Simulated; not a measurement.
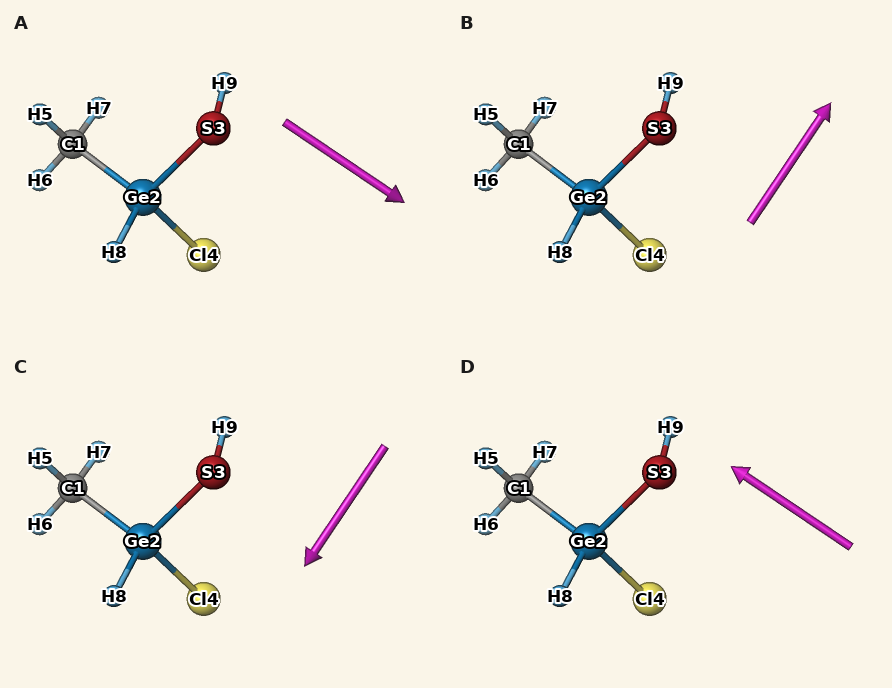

The same molecule four times, each with an arrow. The geometry was computed by an optimisation with PBE0-D4/def2-TZVP. Method: RKS B3LYP-D4/def2-TZVPP.

Question: Which arrow points along the dipole moment, from the negative to the positive end?

Answer: D. The dipole moment is 2.44 D; it points from the side of Cl4 to the side of H5 (the outermost atoms at the two ends).

The B3LYP-D4/def2-TZVPP single point behind this (9 atoms in its input) took 7.5 s of wall time on 2 threads of AMD EPYC 7R13. The host was shared with other jobs. The program was a development build.
